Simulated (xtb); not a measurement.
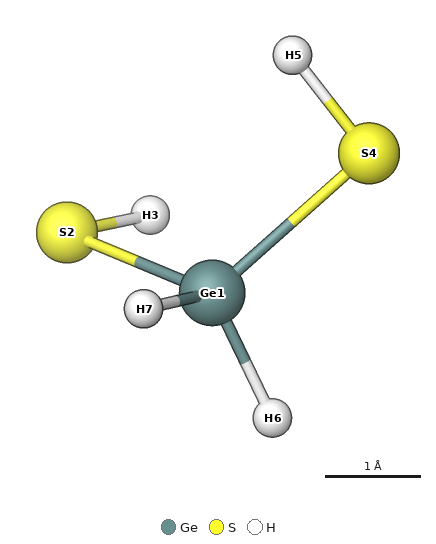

**Figure 1.** The structure (ball-and-stick view, seen at a tilt; atoms are numbered from 1 in the order of the input). Sticks mark near contacts.

**GeH4S2 (charge +1): energy and gradient calculation**

The run: energy and gradient calculation of GeH4S2 (Ge(SH)2H2), charge +1, multiplicity 2. Method and program: GFN2-xTB (xtb 6.7.1).

The geometry is that of the parent species in another charge or spin state. The geometry comes from this level: GFN2-xTB.

### What the program printed
```
* xtb version 6.7.1
   ID    Z sym.   atoms
    1   32 ge     1
    2   16 s      2, 4
    3    1 h      3, 5-7

           -------------------------------------------------
          |                Calculation Setup                |
           -------------------------------------------------

          program call               : xtb coord -c 1 --uhf 1 --json --grad --gfn2
          coordinate file            : coord
          omp threads                :                     1

           -------------------------------------------------
          |                 G F N 2 - x T B                 |
           -------------------------------------------------

      * Hamiltonian:
        H0-scaling (s, p, d)           1.850000    2.230000    2.230000
        zeta-weighting                 0.500000
      * Dispersion:
        s8                             2.700000
        a1                             0.520000
        a2                             5.000000
        s9                             5.000000
      * Repulsion:
        kExp                           1.500000    1.000000
        rExp                           1.000000
      * Coulomb:
        alpha                          2.000000
        third order                    shell-resolved
        anisotropic                    true
        a3                             3.000000
        a5                             4.000000
        cn-shift                       1.200000
        cn-exp                         4.000000
        max-rad                        5.000000

          ...................................................
          :                      SETUP                      :
          :.................................................:
          :  # basis functions                  34          :
          :  # atomic orbitals                  31          :
          :  # shells                           13          :
          :  # electrons                        19          :
          :  max. iterations                   250          :
          :  Hamiltonian                  GFN2-xTB          :
          :  restarted?                      false          :
          :  GBSA solvation                  false          :
          :  PC potential                    false          :
          :  electronic temp.          300.0000000     K    :
          :  accuracy                    1.0000000          :
          :  -> integral cutoff          0.2500000E+02      :
          :  -> integral neglect         0.1000000E-07      :
          :  -> SCF convergence          0.1000000E-05 Eh   :
          :  -> wf. convergence          0.1000000E-03 e    :
          :  Broyden damping             0.4000000          :
          :  net charge                          1          :
          :  unpaired electrons                  1          :
          ...................................................

 iter      E             dE          RMSdq      gap      omega  full diag
   1     -9.5294638 -0.952946E+01  0.107E+01    4.30       0.0  T
   2     -9.0019156  0.527548E+00  0.183E+01    5.22       1.0  T
   3    -10.0238373 -0.102192E+01  0.738E+00    5.11       1.0  T
   4     -9.9886095  0.352278E-01  0.817E+00    5.23       1.0  T
   5     -9.9753006  0.133089E-01  0.420E+00    5.23       1.0  T
   6    -10.0113488 -0.360482E-01  0.285E+00    5.22       1.0  T
   7    -10.0459676 -0.346188E-01  0.164E+00    5.10       1.0  T
   8    -10.0460546 -0.869470E-04  0.126E+00    5.10       1.0  T
   9    -10.0464898 -0.435163E-03  0.648E-01    5.08       1.0  T
  10    -10.0465856 -0.958333E-04  0.375E-01    5.06       1.0  T
  11    -10.0466112 -0.256516E-04  0.101E-01    5.05       1.0  T
  12    -10.0466257 -0.144279E-04  0.729E-02    5.05       1.0  T
  13    -10.0466319 -0.621671E-05  0.643E-03    5.05       5.9  T
  14    -10.0466319  0.179191E-07  0.566E-03    5.05       6.7  T
  15    -10.0466319 -0.495056E-07  0.190E-03    5.05      19.8  T
  16    -10.0466319 -0.598724E-08  0.120E-04    5.05     316.2  T
  17    -10.0466319 -0.385612E-10  0.558E-05    5.05     677.8  T

   *** convergence criteria satisfied after 17 iterations ***

         #    Occupation            Energy/Eh            Energy/eV
      -------------------------------------------------------------
         1        2.0000           -0.9336794             -25.4067
       ...           ...                  ...                  ...
         4        2.0000           -0.7048267             -19.1793
         5        2.0000           -0.6985226             -19.0078
         6        2.0000           -0.6530156             -17.7695
         7        2.0000           -0.6505550             -17.7025
         8        2.0000           -0.6424787             -17.4827
         9        1.9114           -0.6103802             -16.6093
        10        1.0886           -0.6059507             -16.4888 (HOMO)
        11                         -0.4203696             -11.4388 (LUMO)
        12                         -0.3640578              -9.9065
        13                         -0.3468454              -9.4381
        14                         -0.3410270              -9.2798
        15                         -0.3183903              -8.6638
       ...                                ...                  ...
        31                          0.9487129              25.8158
      -------------------------------------------------------------
                  HL-Gap            0.1855811 Eh            5.0499 eV
             Fermi-level           -0.5606628 Eh          -15.2564 eV

 SCC (total)                   0 d,  0 h,  0 min,  0.009 sec
 SCC setup                      ...        0 min,  0.000 sec (  0.866%)
 Dispersion                     ...        0 min,  0.000 sec (  0.280%)
 classical contributions        ...        0 min,  0.000 sec (  0.157%)
 integral evaluation            ...        0 min,  0.001 sec ( 14.587%)
 iterations                     ...        0 min,  0.005 sec ( 59.528%)
 molecular gradient             ...        0 min,  0.002 sec ( 22.940%)
 printout                       ...        0 min,  0.000 sec (  1.528%)

         :::::::::::::::::::::::::::::::::::::::::::::::::::::
         ::                     SUMMARY                     ::
         :::::::::::::::::::::::::::::::::::::::::::::::::::::
         :: total energy             -10.006621400189 Eh    ::
         :: gradient norm              0.022025412413 Eh/a0 ::
         :: HOMO-LUMO gap              5.049917661059 eV    ::
         ::.................................................::
         :: SCC energy               -10.046629130692 Eh    ::
         :: -> isotropic ES            0.095014381723 Eh    ::
         :: -> anisotropic ES          0.000087069110 Eh    ::
         :: -> anisotropic XC          0.002243009683 Eh    ::
         :: -> dispersion             -0.003954327184 Eh    ::
         :: repulsion energy           0.040007730504 Eh    ::
         :: add. restraining           0.000000000000 Eh    ::
         :: total charge               1.000000000000 e     ::
         :::::::::::::::::::::::::::::::::::::::::::::::::::::

           -------------------------------------------------
          |                Property Printout                |
           -------------------------------------------------

    * Orbital Energies and Occupations

         #    Occupation            Energy/Eh            Energy/eV
      -------------------------------------------------------------
         1        2.0000           -0.9336794             -25.4067
         2        2.0000           -0.9332471             -25.3949
         3        2.0000           -0.8513452             -23.1663
         4        2.0000           -0.7048267             -19.1793
         5        2.0000           -0.6985226             -19.0078
         6        2.0000           -0.6530156             -17.7695
         7        2.0000           -0.6505550             -17.7025
         8        2.0000           -0.6424787             -17.4827
         9        1.9114           -0.6103802             -16.6093
        10        1.0886           -0.6059507             -16.4888 (HOMO)
        11                         -0.4203696             -11.4388 (LUMO)
        12                         -0.3640578              -9.9065
        13                         -0.3468454              -9.4381
        14                         -0.3410270              -9.2798
        15                         -0.3183903              -8.6638
        16                         -0.3017497              -8.2110
        17                         -0.2232326              -6.0745
        18                         -0.2198092              -5.9813
        19                         -0.2125504              -5.7838
        20                         -0.2079327              -5.6581
        21                         -0.2026666              -5.5148
       ...                                ...                  ...
        31                          0.9487129              25.8158
      -------------------------------------------------------------
                  HL-Gap            0.1855811 Eh            5.0499 eV
             Fermi-level           -0.5606628 Eh          -15.2564 eV

     #   Z          covCN         q      C6AA      α(0)
     1  32 ge       3.647     0.170   168.613    23.327
     2  16 s        1.812     0.099   137.050    19.704
     3   1 h        0.923     0.213     1.037     1.592
     4  16 s        1.812     0.099   137.043    19.704
     5   1 h        0.923     0.213     1.036     1.592
     6   1 h        0.935     0.103     1.756     2.072
     7   1 h        0.935     0.103     1.758     2.073

 Mol. C6AA /au·bohr⁶  :       1685.045360
 Mol. C8AA /au·bohr⁸  :      92749.040640
 Mol. α(0) /au        :         70.064262

Wiberg/Mayer (AO) data.
largest (>0.10) Wiberg bond orders for each atom

 ---------------------------------------------------------------------------
     #   Z sym  total        # sym  WBO       # sym  WBO       # sym  WBO
 ---------------------------------------------------------------------------
     1  32 ge   3.577 --     2 s    0.987     4 s    0.986     7 h    0.760
                             6 h    0.759
     2  16 s    2.347 --     1 ge   0.987     3 h    0.908     4 s    0.290
     3   1 h    0.955 --     2 s    0.908
     4  16 s    2.347 --     1 ge   0.986     5 h    0.908     2 s    0.290
     5   1 h    0.955 --     4 s    0.908
     6   1 h    0.980 --     1 ge   0.759
     7   1 h    0.980 --     1 ge   0.760
 ---------------------------------------------------------------------------

Topologies differ in total number of bonds
Writing topology from bond orders to xtbtopo.mol

molecular dipole:
                 x           y           z       tot (Debye)
 q only:        0.365      -0.008       0.255
   full:        0.398      -0.009       0.277       1.233
molecular quadrupole (traceless):
                xx          xy          yy          xz          yz          zz
 q only:        0.952      -2.003      -2.449      -0.582       2.744       1.497
  q+dip:        0.231      -2.367      -0.684      -0.108       3.331       0.453
   full:        0.447      -2.501      -1.342      -0.398       3.501       0.895

           -------------------------------------------------
          | TOTAL ENERGY              -10.006621400189 Eh   |
          | GRADIENT NORM               0.022025412413 Eh/α |
          | HOMO-LUMO GAP               5.049917661059 eV   |
           -------------------------------------------------

------------------------------------------------------------------------
------------------------------------------------------------------------
 total:
 *  cpu-time:     0 d,  0 h,  0 min,  0.018 sec
 * ratio c/w:     1.000 speedup
 SCF:
 *  cpu-time:     0 d,  0 h,  0 min,  0.009 sec
 * ratio c/w:     1.000 speedup
```

### Standard error
```
normal termination of xtb
```

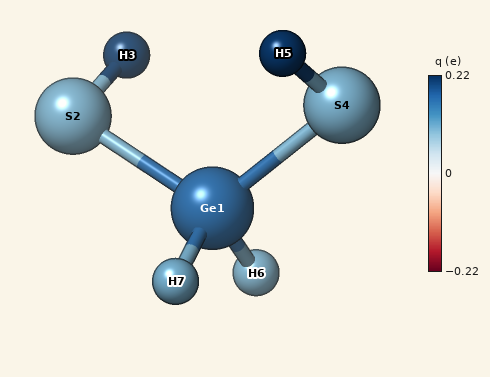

**Figure 2.** Mulliken charges, as the colour of each atom (ball-and-stick view, seen at a tilt; atoms are numbered from 1 in the order of the input). By element: Ge +0.17, S +0.10 and H +0.10 to +0.21 e.

This output came from the following input.

### Input file (coord)
```
$coord
     -1.028483443328      0.024774309494     -0.722423400183  ge
     -1.095795487887     -0.032257624947      3.460882219162  s
      0.442006940550      1.935873236589      3.699271169784  h
      2.884553545674     -0.011111589613     -2.207974901274  s
      3.569258012409     -2.030113878424     -0.885166614036  h
     -2.266764281011      2.378919526508     -1.764928611355  h
     -2.504794183669     -2.266065082345     -1.579640964836  h
$end
```

Launched with:
```bash
xtb coord -c 1 --uhf 1 --json --grad --gfn2 > run.log
```

### Summary

| quantity | value |
| --- | --- |
| outcome | converged |
| electrons treated | 19 |
| total energy | −10.006621 hartree |
| dispersion energy | −0.003954 hartree |
| basis functions | 34 |
| largest force | 0.843 eV/Å |
| hardware | 1 thread of Intel Xeon @ 2.50GHz (Skylake/Cascade Lake), 64 GiB of memory available, shared host |
| peak memory | 0.071 GiB |
